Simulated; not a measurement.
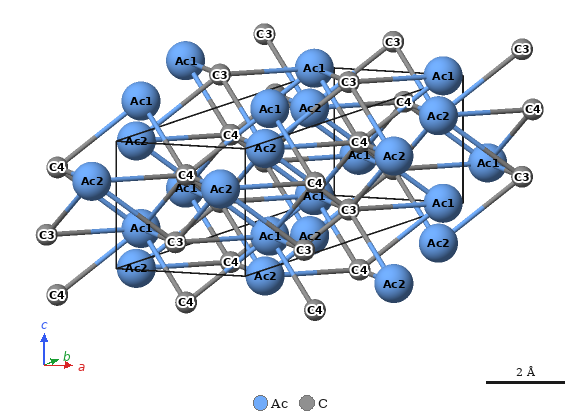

This is the input geometry for a relaxation of solid AcC (built on the CrB type). Style: ball-and-stick. Shown: the conventional cell (2 times the calculation's cell), slightly off an axis. Lengths and directions refer to the drawn axes.

The calculation used DFT PBEsol, scalar-relativistic, plane waves, PAW.

Input file:
```yaml
crystal:
  lattice:
    - [1.8031842972, -7.2919665872, 0.0]
    - [1.8031842972, 7.2919665872, 0.0]
    - [0.0, 0.0, 3.3253803361]
  atoms:
    - { symbol: Ac, position: [0.8870352113, 0.1129647887, 0.25] }
    - { symbol: Ac, position: [0.1129647887, 0.8870352113, 0.75] }
    - { symbol: C, position: [0.5245838174, 0.4754161826, 0.25] }
    - { symbol: C, position: [0.4754161826, 0.5245838174, 0.75] }
basis:
  ecutwfc: 600
  ecutrho_ratio: 5
kpoints:
  mp_grid: { grid: [10, 10, 10] }
hamiltonian:
  xc: pbesol
scf:
  occupations: { method: gaussian, width: 0.05 }
output:
  forces: true
  stress: true
  eigenvalues: true
relax:
  f_tol: 0.01
  max_steps: 40
  cell: { stress_tol: 0.1, fix: [volume] }
```

Command:
```bash
dft run input.yaml --threads 4 --pin off --max-ram 4096MiB --backend cpu --events-out ev --progress --plain --runs-dir out
```

What does the optimiser find from here?

Answer. Over 3 accepted moves (5 points after the start) the energy falls by 1.6 meV per atom. The largest force component goes from 0.17 to 0.0019 eV/Å. The pressure goes from 0.16 to 0.19 GPa. The line search rejected the trial step at point 1 of the run. The SCF was repeated once at an unchanged geometry on a basis and grid sized afresh for the cell, which shifted the energy by less than 0.05 meV per atom at most. The largest moves relative to the cell, 0.022 Å, are those of C3 and C4. C4 goes along +b. By element the largest moves are C 0.022 Å, Ac 0.008 Å. The drawn cell changes at constant volume: a 3.606 → 3.641 Å (+1.0 %), b 14.584 → 14.539 Å (−0.3 %), c 3.325 → 3.304 Å (−0.7 %). Near-neighbour distances that change, for instance: Ac1–Ac1 3.325 → 3.304 Å, Ac1–C3 2.697 → 2.715 Å, Ac1–C4 2.771 → 2.760 Å. The space group stays Cmcm (No. 63).

The structure at the end:

```
Ac C
1.0
     1.82059   -7.26963    0.00000
     1.82059    7.26963    0.00000
     0.00000    0.00000    3.30371
Ac C
2 2
Direct
  0.88755 0.11245 0.25000
  0.11245 0.88755 0.75000
  0.52611 0.47389 0.25000
  0.47389 0.52611 0.75000
```

After the run, drawn alike:

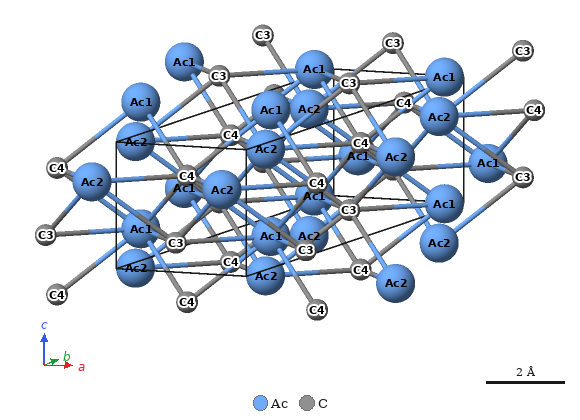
